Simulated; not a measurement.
## 2H-WSSe bilayer (2H stacking) in a perpendicular field

Wanted: the out-of-plane response of the 2H-WSSe bilayer (2H stacking). A positive field points along +c.

Calculated with an electronic-structure code; plane-wave DFT, PBE-D3(BJ), built-in PAW.

## Step 1: The structure

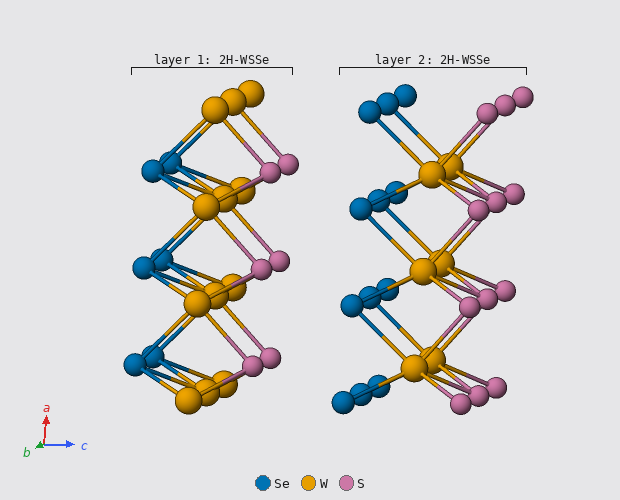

The cell as given, from the side, with the c axis across the page (selenium blue, tungsten orange, sulfur pink). 3×2×1 cells are drawn. Bonds to atoms that aren't drawn are left out. Some periodic images of atoms are drawn too.

The cell holds 6 atoms: 2 Se, 2 W and 2 S. Cell: a = 3.250 Å, b = 3.250 Å, c = 51.560 Å, α = 90.0°, β = 90.0°, γ = 120.0°. Regions: layer 1: 2H-WSSe, 3 atoms (1 Se, 1 W and 1 S); layer 2: 2H-WSSe, 3 atoms (1 Se, 1 W and 1 S). Vacuum lies along c.

## Step 2: Relaxation

The starting cell is a guess, so the in-plane lattice and the atoms are relaxed first, with the slab cut off from its images along the normal.

The input, input.yaml:

```yaml
crystal:
  lattice:
    - [3.25, 0.0, 0.0]
    - [-1.625, 2.8145825623, 0.0]
    - [0.0, 0.0, 51.5596256159]
  atoms:
    - { symbol: Se, position: [0.3333333333, 0.6666666667, 0.400507175] }
    - { symbol: W, position: [0.0, 0.0, 0.4375656275] }
    - { symbol: S, position: [0.3333333333, 0.6666666667, 0.4704225936] }
    - { symbol: Se, position: [0.0, 0.0, 0.5295774064] }
    - { symbol: W, position: [0.3333333333, 0.6666666667, 0.5666358588] }
    - { symbol: S, position: [0.0, 0.0, 0.599492825] }
  periodic: [true, true, false]
kpoints:
  mp_grid: { grid: [12, 12, 1] }
hamiltonian:
  xc: pbe
  dispersion: d3bj
scf:
  occupations: { method: fermi_dirac, width: 0.05 }
  convergence: { dr2_threshold: 1.0e-09 }
relax:
  f_tol: 0.004
  max_steps: 90
  cell: {}
output:
  write_potential: true
  write_density: true
  volumetric_format: npy
```

On the command line:

```sh
$ dft run input.yaml --threads 4 --pin off --max-ram 8192MiB --backend cpu --events-out ev --progress --plain --runs-dir out
```

Numbers of over 12 decimals in the logs are rounded to 6 here.

What it wrote:

```text
Warning: relax.cell: scf.convergence.dr2_threshold = 1e-9 eV is looser than the 1.46180155347e-10 eV advised for a relaxation that steers and ends on the stress (1e-10 eV for each atom of the cell: 6, times the square of relax.cell.stress_2d_tol = 0.05 N/m over 20.3 Å (the atoms' height at the walk's start and 5 Å past either face), 2.468e-2 GPa, over a crystal's default 0.05). What an SCF threshold leaves in a stress goes as its square root, and in the free energy as the threshold itself, and one threshold admits the most on a small cell: [figures from the program's tests cut] Set scf.convergence.dr2_threshold to 1.46180155347e-10 eV or tighter. [rest of the remark cut]
Engine: dft, x86_64-unknown-linux-gnu
Pseudopotentials: kind: paw
Pseudopotential: Se, paw, valence charge 16, recommended cutoff 420 eV (normal), Se.paw
Pseudopotential: W, paw, valence charge 14, recommended cutoff 420 eV (normal), W.paw
Pseudopotential: S, paw, valence charge 6, recommended cutoff 420 eV (normal), S.paw
Functional definition: PBE
  parameter kappa = 0.804
  parameter beta = 0.066725
  exchange = pbe_x(kappa = kappa, mu = beta*pi^2/3)
  correlation = pbe_c(beta = beta)
Crystal: 6 atoms, lattice volume = 471.636 Å³
Basis set: ecut = 420 eV, 9425 PW (Γ), exchange–correlation on 48×48×720 points (8 copies of the dense FFT grid, shifted against one another)
Bands: 44, of which v1, the nominal top of the filled ones, is band 36 counted from 1 (35 counted from 0)
Symmetry: 6 space group operations
Space group: P3m1 (ITA 156), of the structure as read, at distance tolerance 7.8e-5 Å
k-points: 19 of 144 (time reversal used)
Non-local potential: Se, projectors of the file, l = 0: 2, l = 1: 2, l = 2: 3, l = 3: 1
Non-local potential: W, projectors of the file, l = 0: 3, l = 1: 2, l = 2: 2, l = 3: 1
Non-local potential: S, projectors of the file, l = 0: 2, l = 1: 2, l = 2: 2
PAW form: soft (Blöchl's): semilocal exchange-correlation on the pseudo side does not see the compensation charge
PAW one-centre angular grid: Se, 590 points (default); XC on 64 Gauss nodes
PAW one-centre angular grid: W, 590 points (default); XC on 64 Gauss nodes
PAW one-centre angular grid: S, 110 points (default); XC on 64 Gauss nodes
Initial density: superposition of atomic densities (neutral atoms: chi_scale 0, normalization atom), corrected by the library's trained network
Initial wavefunctions: pseudopotential atomic-orbital guess
Functional: x = pbe(κ = 0.804, μ = 0.219515), c = pbe(β = 0.066725)
SCF iter   1: F=—  HF=-33517.205468 eV  |F-HF|=—  |Δ(HF+E_count)|=         —  Δρ=3.16e-3  dr2=2.25e-1  ethr=1.77e-3  ⟨swp⟩=14.3  Hψ=4898  notcnv=0
preconditioner: auto → Resta (q_TF=auto, 1.995 Å⁻¹)  ε∞=2.7  [insulator: Δε(μ)=0.790 eV  Ē_g=7.770 eV  σ=0.050 eV  W_gap=1.00  n_scr=32 (ndim 8)  ℏωp=10.3 eV  f_vac=0.729  D(μ)=0.00/eV (n_scr^D=0)  ε∞_Penn≈2.7  vacuum switching on, ρ_ref=4.4e-3 e/Å³]
SCF iter   2: F=—  HF=-33517.243103 eV  |F-HF|=—  |Δ(HF+E_count)|=   3.76e-2  Δρ=3.65e-3  dr2=6.99e-1  ethr=3.12e-4  ⟨swp⟩=4.1  Hψ=1658  notcnv=0  defer=44  recentre
SCF iter   3: F=—  HF=-33517.195399 eV  |F-HF|=—  |Δ(HF+E_count)|=   4.77e-2  Δρ=1.82e-3  dr2=2.94e-2  ethr=3.12e-4  ⟨swp⟩=3.5  Hψ=1492  notcnv=0  defer=38
SCF iter   4: F=—  HF=-33517.199377 eV  |F-HF|=—  |Δ(HF+E_count)|=   3.98e-3  Δρ=6.90e-4  dr2=9.62e-3  ethr=4.08e-5  ⟨swp⟩=3.1  Hψ=1525  notcnv=0  defer=29
SCF iter   5: F=—  HF=-33517.198883 eV  |F-HF|=—  |Δ(HF+E_count)|=   4.94e-4  Δρ=2.48e-4  dr2=1.38e-3  ethr=1.34e-5  ⟨swp⟩=2.7  Hψ=1140  notcnv=0  defer=29
SCF iter   6: F=—  HF=-33517.198860 eV  |F-HF|=—  |Δ(HF+E_count)|=   2.32e-5  Δρ=1.59e-4  dr2=1.82e-4  ethr=1.92e-6  ⟨swp⟩=2.9  Hψ=1234  notcnv=0  defer=29
SCF iter   7: F=—  HF=-33517.198877 eV  |F-HF|=—  |Δ(HF+E_count)|=   1.78e-5  Δρ=8.49e-5  dr2=1.01e-4  ethr=2.52e-7  ⟨swp⟩=2.9  Hψ=1648  notcnv=0  defer=29
SCF iter   8: F=—  HF=-33517.198884 eV  |F-HF|=—  |Δ(HF+E_count)|=   6.42e-6  Δρ=3.31e-5  dr2=9.74e-6  ethr=1.40e-7  ⟨swp⟩=2.6  Hψ=1123  notcnv=0  defer=29
SCF iter   9: F=—  HF=-33517.198859 eV  |F-HF|=—  |Δ(HF+E_count)|=   2.46e-5  Δρ=1.96e-5  dr2=6.45e-6  ethr=1.35e-8  ⟨swp⟩=3.6  Hψ=1644  notcnv=0  defer=29
SCF iter  10: F=—  HF=-33517.198730 eV  |F-HF|=—  |Δ(HF+E_count)|=   1.29e-4  Δρ=6.29e-6  dr2=8.73e-7  ethr=8.96e-9  ⟨swp⟩=2.6  Hψ=1212  notcnv=0  defer=29
SCF iter  11: F=—  HF=-33517.198730 eV  |F-HF|=—  |Δ(HF+E_count)|=   2.31e-8  Δρ=2.65e-6  dr2=4.06e-8  ethr=1.21e-9  ⟨swp⟩=3.0  Hψ=1299  notcnv=0  defer=29
SCF iter  12: F=—  HF=-33517.198730 eV  |F-HF|=—  |Δ(HF+E_count)|=   5.45e-8  Δρ=8.29e-7  dr2=6.26e-9  ethr=5.64e-11  ⟨swp⟩=3.4  Hψ=1849  notcnv=0  defer=29
SCF iter  13: F=—  HF=-33517.198730 eV  |F-HF|=—  |Δ(HF+E_count)|=   8.25e-9  Δρ=3.61e-7  dr2=3.88e-9  ethr=8.69e-12  ⟨swp⟩=3.1  Hψ=1787  notcnv=0  defer=29
SCF iter  14: F=-33517.198730 eV  HF=-33517.198730 eV  |F-HF|=5.24e-10  |Δ(HF+E_count)|=   2.15e-9  Δρ=1.10e-7  dr2=2.09e-10  ethr=1.39e-12  ⟨swp⟩=11.4  Hψ=6843  notcnv=0
SCF 1 converged in 14 iterations: F = -33517.198730 eV  dr2 = 2.09e-10
  greatest PAW one-centre occupation: 1.000 electrons in one spin orbital (limit 2), on the Se atom at site 3 (counted from 0), in its partial waves of l = 2
relax step   1: F+E_penalty+E_count = -33517.19872989 eV  Δ(F+E_penalty+E_count) = +0.000e0 eV  max|allowed force component| = 2.706e0 eV/Å  Δτ_max = 0.0000 Å  P = -13.350 N/m  Ω = 471.636 Å³  fix = [c, alpha, beta]  reactions: c +0.000 N/m  (14 SCF iters, accepted)
Crystal: 6 atoms, lattice volume = 464.995 Å³
Basis set: ecut = 420 eV, 9233 PW (Γ), exchange–correlation on 48×48×720 points (8 copies of the dense FFT grid, shifted against one another)
Initial density: handed on by an earlier stage of this run
Initial wavefunctions: those handed on with the density
iter 1 solved again at ethr=6.86e-4 eV; its pass at ethr=3.10e-3 eV (dr2=4.94e-1 eV) is discarded
SCF iter   1: F=—  HF=-33518.298359 eV  |F-HF|=—  |Δ(HF+E_count)|=         —  Δρ=7.49e-3  dr2=5.03e-1  ethr=6.86e-4  ⟨swp⟩=2.1  Hψ=5648  notcnv=0
preconditioner: auto → Resta (q_TF=auto, 1.999 Å⁻¹)  ε∞=2.5  [insulator: Δε(μ)=1.043 eV  Ē_g=8.451 eV  σ=0.050 eV  W_gap=1.00  n_scr=32 (ndim 8)  ℏωp=10.3 eV  f_vac=0.738  D(μ)=0.00/eV (n_scr^D=0)  ε∞_Penn≈2.5  vacuum switching on, ρ_ref=5.2e-3 e/Å³]
SCF iter   2: F=—  HF=-33518.254689 eV  |F-HF|=—  |Δ(HF+E_count)|=   4.37e-2  Δρ=4.65e-3  dr2=2.72e-1  ethr=6.86e-4  ⟨swp⟩=3.8  Hψ=1665  notcnv=0
SCF iter   3: F=—  HF=-33518.214755 eV  |F-HF|=—  |Δ(HF+E_count)|=   3.99e-2  Δρ=2.22e-3  dr2=2.17e-2  ethr=3.78e-4  ⟨swp⟩=3.3  Hψ=1428  notcnv=0  defer=30
[...]
SCF iter   6: F=—  HF=-33518.271436 eV  |F-HF|=—  |Δ(HF+E_count)|=   2.84e-4  Δρ=3.11e-4  dr2=1.31e-3  ethr=1.79e-6  ⟨swp⟩=3.2  Hψ=1780  notcnv=0  defer=20
SCF iter   7: F=—  HF=-33518.271257 eV  |F-HF|=—  |Δ(HF+E_count)|=   1.79e-4  Δρ=1.89e-4  dr2=5.88e-4  ethr=1.79e-6  ⟨swp⟩=3.0  Hψ=1187  notcnv=0  defer=20
SCF iter   8: F=—  HF=-33518.271176 eV  |F-HF|=—  |Δ(HF+E_count)|=   8.09e-5  Δρ=6.74e-5  dr2=2.93e-5  ethr=8.16e-7  ⟨swp⟩=3.1  Hψ=1359  notcnv=0  defer=20
SCF iter   9: F=—  HF=-33518.271102 eV  |F-HF|=—  |Δ(HF+E_count)|=   7.43e-5  Δρ=1.34e-5  dr2=2.01e-6  ethr=4.07e-8  ⟨swp⟩=4.0  Hψ=2010  notcnv=0  defer=20
SCF iter  10: F=—  HF=-33518.270971 eV  |F-HF|=—  |Δ(HF+E_count)|=   1.31e-4  Δρ=9.65e-6  dr2=1.34e-6  ethr=2.79e-9  ⟨swp⟩=3.4  Hψ=1595  notcnv=0  defer=28
SCF iter  11: F=—  HF=-33518.270970 eV  |F-HF|=—  |Δ(HF+E_count)|=   1.35e-7  Δρ=3.37e-6  dr2=1.05e-7  ethr=1.86e-9  ⟨swp⟩=2.8  Hψ=1262  notcnv=0  defer=28
SCF iter  12: F=—  HF=-33518.270971 eV  |F-HF|=—  |Δ(HF+E_count)|=   6.24e-8  Δρ=8.84e-7  dr2=1.27e-8  ethr=1.46e-10  ⟨swp⟩=3.2  Hψ=1468  notcnv=0  defer=30
SCF iter  13: F=—  HF=-33518.270971 eV  |F-HF|=—  |Δ(HF+E_count)|=   5.11e-9  Δρ=6.42e-7  dr2=6.07e-9  ethr=1.76e-11  ⟨swp⟩=3.3  Hψ=1550  notcnv=0  defer=30
SCF iter  14: F=-33518.270971 eV  HF=-33518.270971 eV  |F-HF|=4.95e-10  |Δ(HF+E_count)|=   1.22e-9  Δρ=2.65e-7  dr2=9.37e-10  ethr=1.39e-12  ⟨swp⟩=11.8  Hψ=6931  notcnv=0
SCF 3 converged in 14 iterations: F = -33518.270971 eV  dr2 = 9.37e-10
relax step   3: F+E_penalty+E_count = -33518.27097054 eV  Δ(F+E_penalty+E_count) = -5.832e-2 eV  max|allowed force component| = 7.104e-2 eV/Å  Δτ_max = 0.1942 Å  P = +0.040 N/m  Ω = 461.478 Å³  energy of the carried Pulay correction = +3.732e-4 eV  fix = [c, alpha, beta]  reactions: c +0.000 N/m  (14 SCF iters, accepted)
[...]
relax step   4: F+E_penalty+E_count = -33518.27053323 eV  Δ(F+E_penalty+E_count) = +4.373e-4 eV  max|allowed force component| = 4.020e-2 eV/Å  Δτ_max = 0.0758 Å  P = +0.024 N/m  Ω = 462.750 Å³  energy of the carried Pulay correction = +3.260e-4 eV  fix = [c, alpha, beta]  (14 SCF iters, rejected (line search))
[...]
relax step   5: F+E_penalty+E_count = -33518.27240513 eV  Δ(F+E_penalty+E_count) = -1.435e-3 eV  max|allowed force component| = 4.858e-3 eV/Å  Δτ_max = 0.0271 Å  P = +0.044 N/m  Ω = 462.293 Å³  energy of the carried Pulay correction = +3.429e-4 eV  fix = [c, alpha, beta]  reactions: c +0.000 N/m  (12 SCF iters, accepted)
[...]
relax step   6: F+E_penalty+E_count = -33518.27246291 eV  Δ(F+E_penalty+E_count) = -5.777e-5 eV  max|allowed force component| = 2.983e-3 eV/Å  Δτ_max = 0.0090 Å  P = -0.011 N/m  Ω = 462.469 Å³  energy of the carried Pulay correction = +3.364e-4 eV  fix = [c, alpha, beta]  reactions: c -0.000 N/m  (10 SCF iters, accepted)
Initial wavefunctions: pseudopotential atomic-orbital guess (no wavefunctions were taken with the density)
iter 1 solved again at ethr=1.73e-7 eV; its pass at ethr=3.10e-3 eV (dr2=1.25e-4 eV) is discarded
SCF iter   1: F=—  HF=-33518.272229 eV  |F-HF|=—  |Δ(HF+E_count)|=         —  Δρ=1.57e-5  dr2=1.64e-7  ethr=1.73e-7  ⟨swp⟩=7.1  Hψ=9661  notcnv=0
preconditioner: auto → Resta (q_TF=auto, 2.001 Å⁻¹)  ε∞=2.5  [insulator: Δε(μ)=1.009 eV  Ē_g=8.571 eV  σ=0.050 eV  W_gap=1.00  n_scr=32 (ndim 8)  ℏωp=10.4 eV  f_vac=0.744  D(μ)=0.00/eV (n_scr^D=0)  ε∞_Penn≈2.5  vacuum switching on, ρ_ref=5.3e-3 e/Å³]
SCF iter   2: F=—  HF=-33518.272076 eV  |F-HF|=—  |Δ(HF+E_count)|=   1.53e-4  Δρ=8.05e-6  dr2=4.61e-8  ethr=2.28e-10  ⟨swp⟩=4.6  Hψ=2379  notcnv=0
SCF iter   3: F=—  HF=-33518.272076 eV  |F-HF|=—  |Δ(HF+E_count)|=   3.23e-8  Δρ=1.96e-6  dr2=5.80e-8  ethr=6.41e-11  ⟨swp⟩=3.0  Hψ=1767  notcnv=0
SCF iter   4: F=—  HF=-33518.272076 eV  |F-HF|=—  |Δ(HF+E_count)|=   5.06e-9  Δρ=8.41e-7  dr2=8.81e-9  ethr=6.41e-11  ⟨swp⟩=3.3  Hψ=1313  notcnv=0
SCF iter   5: F=-33518.272076 eV  HF=-33518.272076 eV  |F-HF|=3.78e-10  |Δ(HF+E_count)|=  1.46e-10  Δρ=3.76e-7  dr2=7.66e-10  ethr=1.39e-12  ⟨swp⟩=16.3  Hψ=8064  notcnv=0
SCF 7 converged in 5 iterations: F = -33518.272076 eV  dr2 = 7.66e-10
relax step   7: F+E_penalty+E_count = -33518.27207598 eV  Δ(F+E_penalty+E_count) = +3.869e-4 eV  max|allowed force component| = 2.930e-3 eV/Å  Δτ_max = 0.0000 Å  P = -0.006 N/m  Ω = 462.469 Å³  fix = [c, alpha, beta]  reactions: c -0.000 N/m  stress off target by 6.11e-3 N/m on what of the cell is left free  SCF on the basis re-selected at this cell (its energy is not comparable with the rows above)  (5 SCF iters)
basis re-selected at this cell: Δ(F+E_penalty+E_count) = +3.869e-4 eV, ΔP = +0.005 N/m vs the last step (what re-selecting the basis moved, of the pressure what is left beyond the Pulay correction that the steps carried, after the strain that the cell walked since its last selection, with what the two solves' SCF thresholds leave and, on support functions, any second-order correction that the steps lacked; it is no m [...]
SCF converged after 5 iterations
Free energy (F): -33518.272076 eV
Harris-Foulkes:  -33518.272076 eV  (|F-HF|=3.78e-10)
Internal energy: -33518.272074 eV  (E = F + TS)
E sigma→0 (E₀):  -33518.272075 eV
Entropy (-TS):   -0.000002 eV (-0.000 meV/atom)
Fermi energy:    -4.513477 eV
--- Per-component energies (eV) ---
  E_band       = -2284.516104
  E_kinetic    = 1356.262396
  E_local      = -478204.542422  (includes V_loc(G=0)·N_el)
  E_nonlocal   = -1132.740721
  E_hartree    = 238185.680624
  E_xc         = -938.876844
  E_vxc        = -852.059164  (∫ρ·V_xc dr)
  E_paw        = -22148.535216  (= ΣΔE_a)
  E_vpaw       = 177.207263  (= ΣTr[D̂ρ^β])
  E_aug_tail   = -0.001324  (compensation charges beyond the density's cutoff)
  E_ewald      = 229366.803959
  E_disp       = -2.322527  (pairwise vdW)
  E_smearing   = -0.000002  (= −TS)
  E_closure    = -0.000000  (closes the sum)
  Σ components = -33518.272076   (vs F -33518.272076, Δ=0.00e0)
--- Forces (eV/Å), atoms counted from 1 ---
  atom   1  Se     0.00000000     0.00000000     0.00256495
  atom   2  W      0.00000000     0.00000000    -0.00156644
  atom   3  S     -0.00000000     0.00000000    -0.00259943
  atom   4  Se     0.00000000     0.00000000     0.00292884
  atom   5  W      0.00000000     0.00000000     0.00120357
  atom   6  S      0.00000000    -0.00000000    -0.00253708
  max |Σ_I F_I| component: 5.59e-6 eV/Å
--- 2D stress c σ (N/m, compression-positive) ---
       -0.006113       0.000000       0.000000
       -0.000000      -0.006113       0.000000
        0.000000       0.000000      -0.000000
  P = ½ c Tr σ = -0.0061 N/m
--- Band table (eV; the first three rows and the last of 19) ---
  k-point 0: bands = [... 32 lower, -6.2861, -6.2861, -5.6723, -4.9819, -2.7659, -2.7659, -2.5018, -2.5018, ... 4 higher]
  k-point 1: bands = [... 32 lower, -6.4417, -6.3671, -5.6727, -5.1110, -2.9278, -2.8202, -2.7260, -2.4740, ... 4 higher]
  k-point 2: bands = [... 32 lower, -6.7112, -6.5329, -5.9617, -5.4592, -3.4941, -2.9657, -2.9566, -2.5573, ... 4 higher]
  k-point 18: bands = [... 32 lower, -7.9715, -7.4424, -5.7348, -5.0858, -3.8981, -3.2473, -2.8236, -1.9404, ... 4 higher]
  the weakly bound empty levels are not read free of the cell's end (no_gap_told)
--- Relaxed structure (6 steps of the walk, 5 accepted, 1 SCFs on fresh bases) ---
  F+E_penalty+E_count = -33518.27207598 eV   max|allowed force component| = 2.930e-3 eV/Å   (the final SCF, on the basis selected at the relaxed cell)
  cell:  # Å, volume = 462.4692 Å³
    - [3.218261, 0, 0]
    - [-1.609130, 2.787095, 0]
    - [0, 0, 51.5596256159]
  atoms:
    - { symbol: Se, position: [0.333333, 0.666667, 0.407999] }
    - { symbol: W, position: [0, -2.775557561562891e-17, 0.441334] }
    - { symbol: S, position: [0.333333, 0.666667, 0.471235] }
    - { symbol: Se, position: [0, -2.775557561562891e-17, 0.529020] }
    - { symbol: W, position: [0.333333, 0.666667, 0.562340] }
    - { symbol: S, position: [0, -2.775557561562891e-17, 0.592274] }
```

The job ended after 3.8 min (4 threads of Intel Xeon at 2.50GHz (Skylake/Cascade Lake), shared host; peak memory 1 GiB; 14 min of CPU time).

The steps of the relaxation:

```csv
step,energy less that of the first step (eV),largest force component (eV/Å),volume (Å³)
1,0.0000,2.7061,471.64
2,-1.0139,0.9361,464.99
3,-1.0722,0.0710,461.48
4,-1.0718,0.0402,462.75
5,-1.0737,0.0049,462.29
6,-1.0737,0.0030,462.47
7*,-1.0733,0.0029,462.47
```

Relaxation steps marked * repeat the geometry before them on a plane-wave basis chosen anew for their cell, so energy and pressure can jump there. Relaxation step 4 was tried and not accepted.

Forces are held to the 6 operations that the run works with; a distortion that breaks them can't arise in this run.

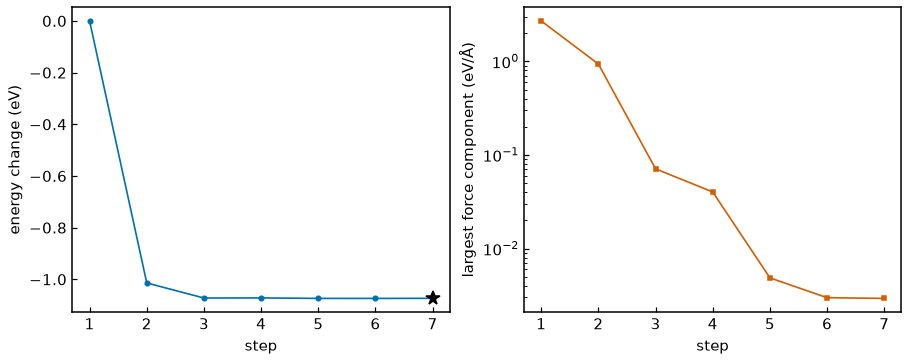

Energy and largest force along the relaxation. Stars mark steps on a basis chosen anew.

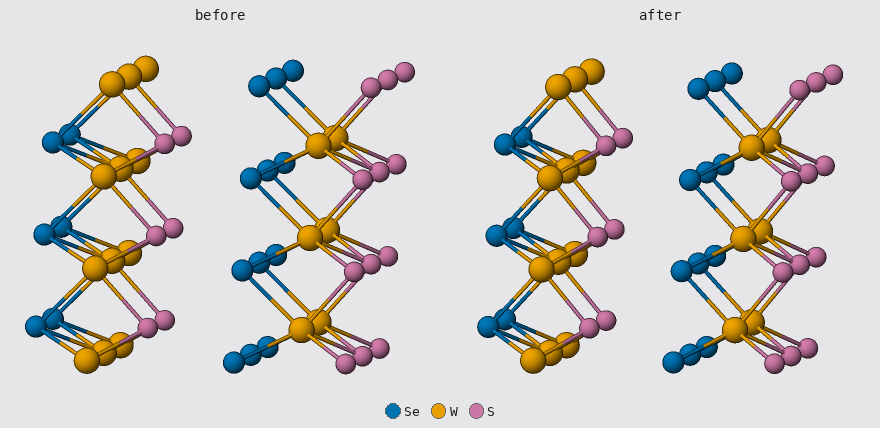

The structure before and after the relaxation, drawn at the same scale. Bonds to atoms that aren't drawn are left out.

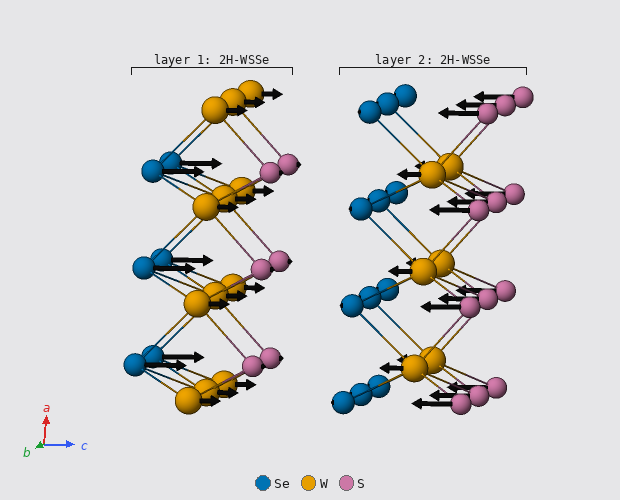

Displacements in the relaxation, exaggerated, measured against the changing cell; the longest in the cell stands for 0.39 Å. Bonds to atoms that aren't drawn are left out. 3×2×1 cells are drawn. Some periodic images of atoms are drawn too.

```csv
cell as run,before,after,change
a (Å),3.250,3.218,-1.0 %
b (Å),3.250,3.218,-1.0 %
```

The atoms that moved most (Å, along periodic axes as changes of fractional coordinates times the final cell, across vacuum about the mean position):

```
atom     dx     dy      dz  length
 Se1  0.000  0.000   0.386   0.386
  S6  0.000  0.000  -0.372   0.372
  W5  0.000  0.000  -0.222   0.222
  W2  0.000  0.000   0.194   0.194
  S3  0.000  0.000   0.042   0.042
 Se4  0.000  0.000  -0.029   0.029
```

Final coordinates:

```cif
data_structure
_symmetry_space_group_name_H-M 'P 1'
_symmetry_Int_Tables_number 1
_cell_length_a 3.2183
_cell_length_b 3.2183
_cell_length_c 51.5596
_cell_angle_alpha 90.000
_cell_angle_beta 90.000
_cell_angle_gamma 120.000
_cell_volume 462.47
loop_
_atom_site_label
_atom_site_type_symbol
_atom_site_fract_x
_atom_site_fract_y
_atom_site_fract_z
_atom_site_occupancy
Se1 Se 0.33333 0.66667 0.40800 1
W2 W 0.00000 0.00000 0.44133 1
S3 S 0.33333 0.66667 0.47123 1
Se4 Se 0.00000 0.00000 0.52902 1
W5 W 0.33333 0.66667 0.56234 1
S6 S 0.00000 0.00000 0.59227 1
```

The lattice constant a goes from 3.250 to 3.218 Å.

[end of part 1 of 3]

[Logs are printed without paths, hosts, clocks, repeated set-up lines and the standing remarks that a program may print on its own settings, such as how far it seeks lower states.]

[Hosts, paths, dates, database ids (printed as entryN), source tags and the programs' standing remarks are cut or masked in the printed files.]

[Maps of the electrostatic potential energy from the program leave out the sawtooth potential of an applied field or a dipole correction, so their vacuum need not be flat; planar profiles and work functions include it.]
